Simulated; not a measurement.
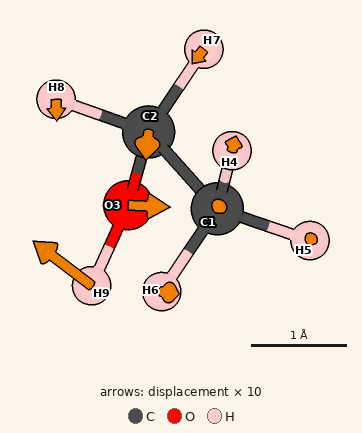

A relaxation of C2H6O. The starting structure is drawn; orange arrows show the displacements, 10 times their true length. The two geometries are superimposed by the best rigid fit.

Style: ball-and-stick. Shown from a free direction.

Computed with RKS PBE0-D4/def2-TZVP. Settings: force threshold 0.005 eV/Å; at most 200 steps.

Atoms of which element are displaced furthest, and by how much?

Answer. Hydrogen: up to 0.086 Å, against 0.046 Å for oxygen.

What did the optimiser do to the structure, and how much energy did it gain?

Answer. The energy falls by 0.044 eV in 8 geometry steps. The largest force component goes from 1.2 to 0.0029 eV/Å. H9 moves most after the best rigid fit: 0.086 Å. By element the largest moves are H 0.086 Å, O 0.046 Å, C 0.039 Å. Some distances before and after: C2–O3 1.461 → 1.413 Å, C1–C2 1.502 → 1.513 Å, C2–H8 1.092 → 1.099 Å. Among the angles between lasting bonds that change: O3–C2–H8 107.8° → 110.8°. The run took 7 s on 4 threads of Intel Xeon Platinum 8488C (shared host).
